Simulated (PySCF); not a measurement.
# C3H8AlBr: core binding energies at several levels of theory

How much do the core binding energies of C3H8AlBr (`C[CH](C)[AlH][Br]`) depend on the level of theory, and what does each level cost?

Computed with PySCF 2.14.0, with density-fitted response routines of our own, on a single molecule in the gas phase. Atoms are numbered from 0 throughout.

**1. The starting structure**

13 atoms, charge 0, multiplicity 1; geometry from: GFN2-xTB. The atoms were then displaced at random by about 0.01 Å, so the start is not that level's minimum.

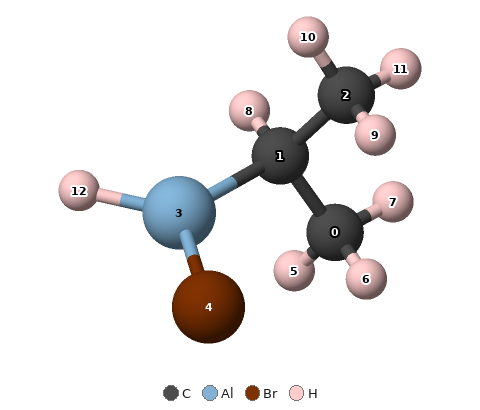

The starting geometry (carbon dark grey, aluminium light blue, bromine brown, hydrogen pink), atoms numbered.

**2. Optimising the geometry at PBE0-D3(BJ)/def2-SVP**

What the job is given:

```
{"job": {"xc": "PBE0", "basis": "def2-SVP", "d3": "d3bj", "grid": 1, "shake": 0.01, "kind": "geom"}, "charge": 0, "multiplicity": 1}
C     -0.245260    -0.742340    -1.260940
C     -0.317230    -0.340510     0.226050
C     -0.983960     1.051200     0.365380
Al     1.558310    -0.367830     1.045780
Br     3.210040     0.940260     0.330600
H      0.096600    -1.731460    -1.397680
H      0.405440    -0.046590    -1.815190
H     -1.242790    -0.643550    -1.717690
H     -0.967770    -1.058850     0.755450
H     -0.343910     1.820650    -0.076940
H     -1.108080     1.307580     1.434540
H     -1.933710     1.077670    -0.106630
H      1.878140    -1.283110     2.206930
```

Started as:

```bash
$ OMP_NUM_THREADS=1 python probes_run.py task.json out
```

This one command runs all jobs of the session in turn.

Output:

```text
step   0  E = -2934.74864435  max force = 0.036159
step   1  E = -2934.75645877  max force = 0.006148
step   2  E = -2934.75683582  max force = 0.002050
step   3  E = -2934.75688999  max force = 0.001580
step   4  E = -2934.75691908  max force = 0.000811
step   5  E = -2934.75692725  max force = 0.001059
step   6  E = -2934.75693302  max force = 0.000683
step   7  E = -2934.75694333  max force = 0.000276
optimisation converged
```

It took 61 s on 1 thread of Arm Neoverse V1, shared host; peak memory 0.52 GiB.

Relaxation path:

```csv
step,energy from step 0 (eV),largest force component (eV/Å)
0,0.0000,1.8594
1,-0.2126,0.3161
2,-0.2229,0.1054
3,-0.2244,0.0812
4,-0.2252,0.0417
5,-0.2254,0.0545
6,-0.2255,0.0351
7,-0.2258,0.0142
```

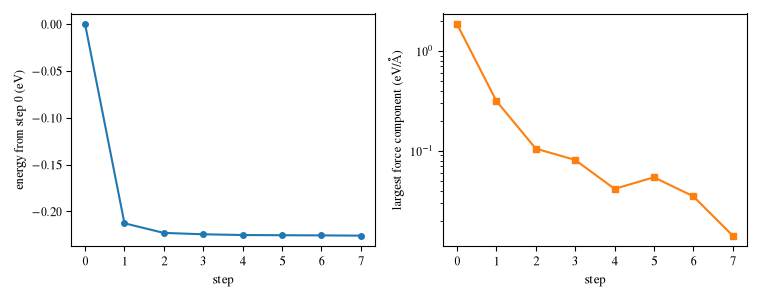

Energy and force, step by step.

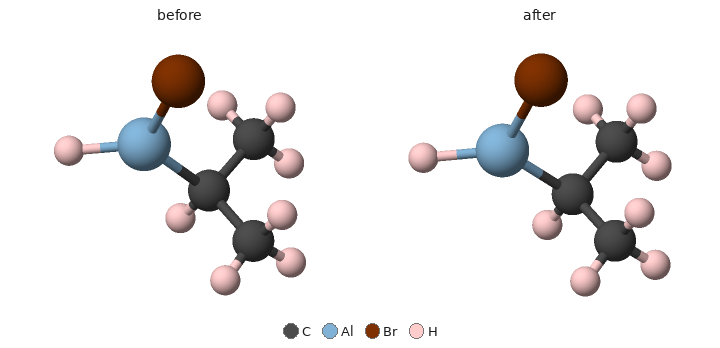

The geometry before (left) and after (right).

Close pairs (by a distance rule), those that changed most:

```csv
bond,before (Å),after (Å),change (Å)
C1–Al3,2.047,1.965,-0.082
Al3–H12,1.513,1.584,+0.071
C0–H5,1.055,1.103,+0.048
C2–H11,1.061,1.105,+0.044
Al3–Br4,2.225,2.269,+0.044
C1–C2,1.549,1.532,-0.018
C0–C1,1.542,1.532,-0.010
C2–H9,1.094,1.103,+0.009
```

The next job starts from the end point, and lists it.

```csv
at the end point,value
"rotational constants (GHz, main isotopes)","4.232, 1.150, 1.123"
dipole moment (D),1.95
```

**3. X-ray photoelectron lines: SCAN, X2C**

What the job is given:

```
{"job": {"kind": "xps"}, "charge": 0, "multiplicity": 1}
C     -0.132946    -0.706848    -1.278448
C     -0.342160    -0.340306     0.194388
C     -0.951569     1.057930     0.333865
Al     1.357899    -0.452659     1.174121
Br     2.937722     1.031348     0.503447
H      0.236114    -1.737546    -1.412727
H      0.591800    -0.031500    -1.763577
H     -1.077214    -0.625949    -1.846125
H     -1.033081    -1.076145     0.646597
H     -0.277898     1.831595    -0.071112
H     -1.167039     1.326505     1.381374
H     -1.903335     1.134925    -0.221922
H      1.766481    -1.430221     2.351876
```

With the program's defaults for keys left out, this is: delta-SCF UKS SCAN, pcX-2 on the ionised atom, pcseg-1 elsewhere, spin-free X2C.

Output:

```text
ground state, core basis on atom 0 (C), 158 functions
  cycle   1  E = -2960.52411455  |g| = 5.49e-01
  cycle   2  E = -2960.41956822  |g| = 8.12e-01
  cycle   3  E = -2960.61069787  |g| = 7.87e-02
  cycle   4  E = -2960.61235210  |g| = 3.24e-02
  cycle   5  E = -2960.61262239  |g| = 1.07e-02
  cycle   6  E = -2960.61266100  |g| = 1.60e-03
  cycle   7  E = -2960.61265962  |g| = 4.56e-04
  E(ground) = -2960.79569199 Eh
hole in C 1s of atom 0
  cycle   1  E = -2949.36792424  |g| = 1.50e+00
  cycle   2  E = -2948.69544588  |g| = 1.81e+00
  cycle   3  E = -2949.88729004  |g| = 3.24e-01
  cycle   4  E = -2949.92736381  |g| = 9.46e-02
  cycle   5  E = -2949.93110876  |g| = 4.33e-02
  cycle   6  E = -2949.93212389  |g| = 9.78e-03
  cycle   7  E = -2949.93217820  |g| = 5.53e-03
  cycle   8  E = -2949.93219580  |g| = 1.94e-03
  cycle   9  E = -2949.93219885  |g| = 8.93e-04
  cycle  10  E = -2949.93219966  |g| = 2.49e-04
  E(ion) = -2950.11426992 Eh   <S^2> = 0.7695   hole on atom = 1.000   binding energy = 290.656 eV
ground state, core basis on atom 1 (C), 158 functions
  cycle   1  E = -2960.61548277  |g| = 5.91e-02
  cycle   2  E = -2960.61542874  |g| = 2.47e-02
  cycle   3  E = -2960.61547650  |g| = 2.08e-02
  cycle   4  E = -2960.61558673  |g| = 1.56e-03
  cycle   5  E = -2960.61558776  |g| = 4.74e-04
  E(ground) = -2960.79860080 Eh
hole in C 1s of atom 1
  cycle   1  E = -2949.37487614  |g| = 1.52e+00
  cycle   2  E = -2948.47771256  |g| = 1.97e+00
  cycle   3  E = -2949.90529414  |g| = 3.52e-01
  cycle   4  E = -2949.95108076  |g| = 1.34e-01
  cycle   5  E = -2949.96078757  |g| = 5.42e-02
  cycle   6  E = -2949.96270065  |g| = 8.01e-03
  cycle   7  E = -2949.96274011  |g| = 4.59e-03
  cycle   8  E = -2949.96275621  |g| = 1.51e-03
  cycle   9  E = -2949.96275815  |g| = 7.51e-04
  cycle  10  E = -2949.96275617  |g| = 2.00e-04
  E(ion) = -2950.14407604 Eh   <S^2> = 0.7693   hole on atom = 1.000   binding energy = 289.924 eV
ground state, core basis on atom 3 (Al), 169 functions
  cycle   1  E = -2960.68433683  |g| = 2.41e-01
  cycle   2  E = -2960.68438545  |g| = 4.16e-02
  cycle   3  E = -2960.68436249  |g| = 3.17e-02
  cycle   4  E = -2960.68454198  |g| = 7.22e-03
  cycle   5  E = -2960.68456288  |g| = 7.10e-04
  cycle   6  E = -2960.68456363  |g| = 2.21e-04
  E(ground) = -2960.83100829 Eh
hole in Al 1s of atom 3
  cycle   1  E = -2902.07624004  |g| = 3.97e+00
  cycle   2  E = -2901.47530371  |g| = 2.30e+00
  cycle   3  E = -2902.38861490  |g| = 9.34e-01
  cycle   4  E = -2903.01331459  |g| = 3.28e-01
  cycle   5  E = -2903.08175512  |g| = 6.98e-02
  cycle   6  E = -2903.08301386  |g| = 4.65e-02
  cycle   7  E = -2903.08414020  |g| = 1.35e-02
  cycle   8  E = -2903.08424643  |g| = 2.97e-03
  cycle   9  E = -2903.08425225  |g| = 1.26e-03
  cycle  10  E = -2903.08425141  |g| = 2.60e-04
  E(ion) = -2903.23265458 Eh   <S^2> = 0.7522   hole on atom = 1.000   binding energy = 1567.331 eV
hole in Al 2p of atom 3
  cycle   1  E = -2957.41232602  |g| = 1.07e+00
  cycle   2  E = -2956.86268058  |g| = 1.27e+00
  cycle   3  E = -2957.53857067  |g| = 4.40e-01
  cycle   4  E = -2957.69119172  |g| = 8.63e-02
  cycle   5  E = -2957.69435349  |g| = 3.88e-02
  cycle   6  E = -2957.69494667  |g| = 2.29e-02
  cycle   7  E = -2957.69524672  |g| = 4.73e-03
  cycle   8  E = -2957.69526166  |g| = 1.28e-03
  cycle   9  E = -2957.69526093  |g| = 5.16e-04
  cycle  10  E = -2957.69526371  |g| = 1.90e-04
  E(ion) = -2957.84732825 Eh   <S^2> = 0.7541   hole on atom = 1.004   binding energy = 81.190 eV
  2p3/2 = 80.734 eV   2p1/2 = 81.300 eV
```

Run time: 29 s. Hardware: 1 thread of Arm Neoverse V1, shared host; peak memory 0.63 GiB.

The holes in one table. −ε is the ground-state orbital energy:

```csv
hole,stands for,environment,ΔSCF (eV; 2p as the shell's mean),−ε (eV),⟨S²⟩
C1s on C0,"C0, C2",methyl carbon,290.66,273.6,0.770
C1s on C1,C1,sp3 CH bonded to Al,289.92,273.5,0.769
Al1s on Al3,Al3,"aluminium bonded to C, Br, H",1567.33,1518.7,0.752
Al2p on Al3,Al3,"aluminium bonded to C, Br, H",80.92,71.2,0.754
```

Each hole run stands for the others of its class of like atoms.

With the spin-orbit splitting: Al3 2p3/2 80.73, 2p1/2 81.30 eV. The table gives each 2p level as the mean over the whole 2p shell (two parts 2p3/2, one part 2p1/2), which differs a little from the single hole in the log.

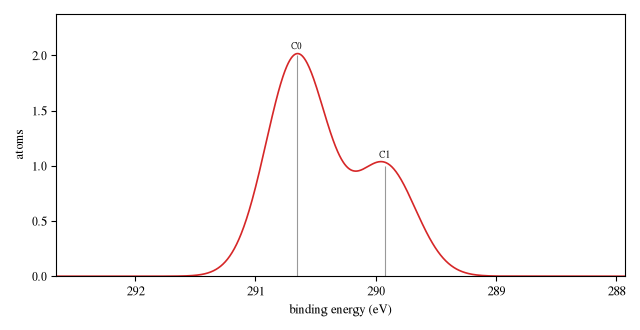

The C1s photoelectron lines, weighted by the number of atoms. Lines are broadened to a width of 0.60 eV (Gaussian).

**4. Core holes by ΔSCF: B3LYP, X2C**

Settings changed since step 3:

```diff
@@ -1,2 +1,2 @@
-{"job": {"kind": "xps"}, "charge": 0, "multiplicity": 1}
+{"job": {"kind": "xps", "xc": "B3LYP"}, "charge": 0, "multiplicity": 1}
 C     -0.132946    -0.706848    -1.278448
```

Level: delta-SCF UKS B3LYP, pcX-2 on the ionised atom, pcseg-1 elsewhere, spin-free X2C.

Output:

```text
ground state, core basis on atom 0 (C), 158 functions
  cycle   1  E = -2960.70922413  |g| = 4.70e-01
  cycle   2  E = -2960.66523307  |g| = 6.21e-01
  cycle   3  E = -2960.77412357  |g| = 5.31e-02
  cycle   4  E = -2960.77476243  |g| = 2.51e-02
  cycle   5  E = -2960.77493201  |g| = 5.44e-03
  cycle   6  E = -2960.77494191  |g| = 8.20e-04
  cycle   7  E = -2960.77494093  |g| = 1.78e-04
  E(ground) = -2960.77804124 Eh
hole in C 1s of atom 0
  cycle   1  E = -2949.53355766  |g| = 1.51e+00
  cycle   2  E = -2949.03102267  |g| = 1.72e+00
  cycle   3  E = -2950.06162971  |g| = 2.60e-01
  cycle   4  E = -2950.08826994  |g| = 5.71e-02
  cycle   5  E = -2950.08970456  |g| = 2.25e-02
  cycle   6  E = -2950.08997561  |g| = 3.45e-03
  cycle   7  E = -2950.08998586  |g| = 1.62e-03
  cycle   8  E = -2950.08998565  |g| = 9.58e-04
  cycle   9  E = -2950.08998672  |g| = 2.70e-04
  E(ion) = -2950.09307847 Eh   <S^2> = 0.7602   hole on atom = 1.000   binding energy = 290.753 eV
ground state, core basis on atom 1 (C), 158 functions
  cycle   1  E = -2960.77674703  |g| = 4.25e-02
  cycle   2  E = -2960.77669211  |g| = 2.08e-02
  cycle   3  E = -2960.77671836  |g| = 1.82e-02
  cycle   4  E = -2960.77680147  |g| = 7.13e-04
  cycle   5  E = -2960.77680180  |g| = 1.65e-04
  E(ground) = -2960.77985505 Eh
hole in C 1s of atom 1
  cycle   1  E = -2949.54053270  |g| = 1.53e+00
  cycle   2  E = -2948.81728557  |g| = 1.89e+00
  cycle   3  E = -2950.08411423  |g| = 2.82e-01
  cycle   4  E = -2950.11529135  |g| = 8.79e-02
  cycle   5  E = -2950.11937555  |g| = 2.97e-02
  cycle   6  E = -2950.11994016  |g| = 3.67e-03
  cycle   7  E = -2950.11995002  |g| = 1.84e-03
  cycle   8  E = -2950.11995207  |g| = 7.18e-04
  cycle   9  E = -2950.11995196  |g| = 2.36e-04
  E(ion) = -2950.12301159 Eh   <S^2> = 0.7606   hole on atom = 1.000   binding energy = 289.987 eV
ground state, core basis on atom 3 (Al), 169 functions
  cycle   1  E = -2960.81903921  |g| = 1.37e-01
  cycle   2  E = -2960.81905985  |g| = 3.44e-02
  cycle   3  E = -2960.81906485  |g| = 2.68e-02
  cycle   4  E = -2960.81921567  |g| = 6.34e-03
  cycle   5  E = -2960.81922471  |g| = 6.84e-04
  cycle   6  E = -2960.81922532  |g| = 7.59e-05
  E(ground) = -2960.82241906 Eh
hole in Al 1s of atom 3
  cycle   1  E = -2902.23722684  |g| = 4.02e+00
  cycle   2  E = -2901.90555695  |g| = 2.21e+00
  cycle   3  E = -2902.73115945  |g| = 8.41e-01
  cycle   4  E = -2903.19316628  |g| = 3.18e-01
  cycle   5  E = -2903.25959490  |g| = 5.48e-02
  cycle   6  E = -2903.26044856  |g| = 3.66e-02
  cycle   7  E = -2903.26116529  |g| = 5.83e-03
  cycle   8  E = -2903.26118502  |g| = 1.36e-03
  cycle   9  E = -2903.26118522  |g| = 4.42e-04
  E(ion) = -2903.26439106 Eh   <S^2> = 0.7520   hole on atom = 1.000   binding energy = 1566.234 eV
hole in Al 2p of atom 3
  cycle   1  E = -2957.55432269  |g| = 1.08e+00
  cycle   2  E = -2957.24219842  |g| = 1.13e+00
  cycle   3  E = -2957.73373182  |g| = 3.67e-01
  cycle   4  E = -2957.83310072  |g| = 6.39e-02
  cycle   5  E = -2957.83514798  |g| = 2.49e-02
  cycle   6  E = -2957.83545282  |g| = 9.68e-03
  cycle   7  E = -2957.83550761  |g| = 1.26e-03
  cycle   8  E = -2957.83550960  |g| = 4.17e-04
  E(ion) = -2957.83872201 Eh   <S^2> = 0.7528   hole on atom = 1.003   binding energy = 81.191 eV
  2p3/2 = 80.898 eV   2p1/2 = 81.358 eV
```

Run time: 40 s. Hardware: 1 thread of Arm Neoverse V1, shared host; peak memory 0.77 GiB.

Binding energies by hole, beside the orbital energy of the ground state; the difference holds orbital relaxation and, for a density functional, its self-interaction error:

```csv
hole,stands for,environment,ΔSCF (eV; 2p as the shell's mean),−ε (eV),⟨S²⟩
C1s on C0,"C0, C2",methyl carbon,290.75,277.0,0.760
C1s on C1,C1,sp3 CH bonded to Al,289.99,276.8,0.761
Al1s on Al3,Al3,"aluminium bonded to C, Br, H",1566.23,1527.9,0.752
Al2p on Al3,Al3,"aluminium bonded to C, Br, H",81.05,73.5,0.753
```

Each hole run stands for the others of its class of like atoms.

With the spin-orbit splitting: Al3 2p3/2 80.90, 2p1/2 81.36 eV. The table gives each 2p level as the mean over the whole 2p shell (two parts 2p3/2, one part 2p1/2), which differs a little from the single hole in the log.

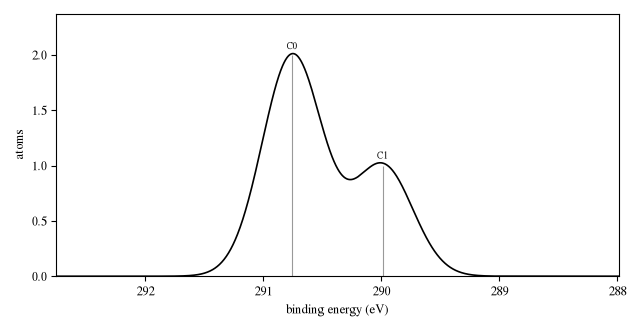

The C1s photoelectron lines, weighted by the number of atoms. Lines are broadened to a width of 0.60 eV (Gaussian).

**5. X-ray photoelectron lines: PBE0, X2C**

Settings changed since step 4:

```diff
@@ -1,2 +1,2 @@
-{"job": {"kind": "xps", "xc": "B3LYP"}, "charge": 0, "multiplicity": 1}
+{"job": {"kind": "xps", "xc": "PBE0"}, "charge": 0, "multiplicity": 1}
 C     -0.132946    -0.706848    -1.278448
```

Method: delta-SCF UKS PBE0, pcX-2 on the ionised atom, pcseg-1 elsewhere, spin-free X2C.

Output:

```text
ground state, core basis on atom 0 (C), 158 functions
  cycle   1  E = -2960.09867547  |g| = 4.08e-01
  cycle   2  E = -2960.08179705  |g| = 4.86e-01
  cycle   3  E = -2960.14823654  |g| = 4.17e-02
  cycle   4  E = -2960.14861227  |g| = 2.03e-02
  cycle   5  E = -2960.14872441  |g| = 4.04e-03
  cycle   6  E = -2960.14872627  |g| = 6.73e-04
  cycle   7  E = -2960.14872963  |g| = 1.55e-04
  E(ground) = -2960.15107309 Eh
hole in C 1s of atom 0
  cycle   1  E = -2948.92841537  |g| = 1.51e+00
  cycle   2  E = -2948.57109406  |g| = 1.59e+00
  cycle   3  E = -2949.45836975  |g| = 2.47e-01
  cycle   4  E = -2949.48280053  |g| = 4.71e-02
  cycle   5  E = -2949.48377577  |g| = 1.78e-02
  cycle   6  E = -2949.48394446  |g| = 3.18e-03
  cycle   7  E = -2949.48395455  |g| = 1.34e-03
  cycle   8  E = -2949.48395723  |g| = 6.28e-04
  cycle   9  E = -2949.48395893  |g| = 3.12e-04
  E(ion) = -2949.48630243 Eh   <S^2> = 0.7634   hole on atom = 1.000   binding energy = 290.203 eV
ground state, core basis on atom 1 (C), 158 functions
  cycle   1  E = -2960.15152162  |g| = 5.87e-02
  cycle   2  E = -2960.15149375  |g| = 1.86e-02
  cycle   3  E = -2960.15148726  |g| = 1.94e-02
  cycle   4  E = -2960.15158190  |g| = 9.52e-04
  cycle   5  E = -2960.15158263  |g| = 1.73e-04
  E(ground) = -2960.15383582 Eh
hole in C 1s of atom 1
  cycle   1  E = -2948.93269271  |g| = 1.52e+00
  cycle   2  E = -2948.36830603  |g| = 1.76e+00
  cycle   3  E = -2949.47827946  |g| = 2.71e-01
  cycle   4  E = -2949.50838347  |g| = 7.10e-02
  cycle   5  E = -2949.51095675  |g| = 2.37e-02
  cycle   6  E = -2949.51131422  |g| = 3.23e-03
  cycle   7  E = -2949.51132331  |g| = 1.65e-03
  cycle   8  E = -2949.51132688  |g| = 7.54e-04
  cycle   9  E = -2949.51132818  |g| = 2.35e-04
  E(ion) = -2949.51358020 Eh   <S^2> = 0.7642   hole on atom = 1.000   binding energy = 289.536 eV
ground state, core basis on atom 3 (Al), 169 functions
  cycle   1  E = -2960.19306047  |g| = 1.77e-01
  cycle   2  E = -2960.19304498  |g| = 3.08e-02
  cycle   3  E = -2960.19298097  |g| = 3.21e-02
  cycle   4  E = -2960.19323108  |g| = 3.96e-03
  cycle   5  E = -2960.19323426  |g| = 4.79e-04
  E(ground) = -2960.19566711 Eh
hole in Al 1s of atom 3
  cycle   1  E = -2901.63998605  |g| = 4.02e+00
  cycle   2  E = -2901.60823220  |g| = 2.02e+00
  cycle   3  E = -2902.26214777  |g| = 7.39e-01
  cycle   4  E = -2902.61480994  |g| = 2.70e-01
  cycle   5  E = -2902.66344540  |g| = 4.14e-02
  cycle   6  E = -2902.66398647  |g| = 2.67e-02
  cycle   7  E = -2902.66436897  |g| = 4.01e-03
  cycle   8  E = -2902.66437914  |g| = 1.04e-03
  cycle   9  E = -2902.66437957  |g| = 3.49e-04
  E(ion) = -2902.66682575 Eh   <S^2> = 0.7521   hole on atom = 1.000   binding energy = 1565.440 eV
hole in Al 2p of atom 3
  cycle   1  E = -2956.93905452  |g| = 1.08e+00
  cycle   2  E = -2956.76792227  |g| = 9.99e-01
  cycle   3  E = -2957.14277785  |g| = 3.21e-01
  cycle   4  E = -2957.21789832  |g| = 5.18e-02
  cycle   5  E = -2957.21932888  |g| = 1.86e-02
  cycle   6  E = -2957.21949741  |g| = 6.93e-03
  cycle   7  E = -2957.21952388  |g| = 9.93e-04
  cycle   8  E = -2957.21952354  |g| = 3.45e-04
  E(ion) = -2957.22197664 Eh   <S^2> = 0.7537   hole on atom = 1.003   binding energy = 80.918 eV
  2p3/2 = 80.624 eV   2p1/2 = 81.083 eV
```

Wall time 40 s (1 thread of Arm Neoverse V1, shared host); peak memory 0.85 GiB.

Binding energies by hole, beside the orbital energy of the ground state; the difference holds orbital relaxation and, for a density functional, its self-interaction error:

```csv
hole,stands for,environment,ΔSCF (eV; 2p as the shell's mean),−ε (eV),⟨S²⟩
C1s on C0,"C0, C2",methyl carbon,290.20,278.3,0.763
C1s on C1,C1,sp3 CH bonded to Al,289.54,278.3,0.764
Al1s on Al3,Al3,"aluminium bonded to C, Br, H",1565.44,1531.4,0.752
Al2p on Al3,Al3,"aluminium bonded to C, Br, H",80.78,74.1,0.754
```

Each hole run stands for the others of its class of like atoms.

With the spin-orbit splitting: Al3 2p3/2 80.62, 2p1/2 81.08 eV. The table gives each 2p level as the mean over the whole 2p shell (two parts 2p3/2, one part 2p1/2), which differs a little from the single hole in the log.

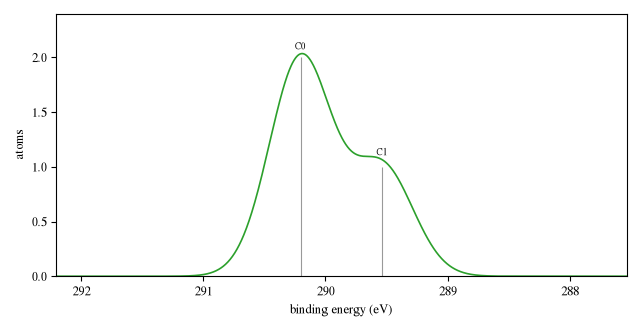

The C1s photoelectron lines, weighted by the number of atoms. Lines are broadened to a width of 0.60 eV (Gaussian).

(Continued in part 2 of 3.)
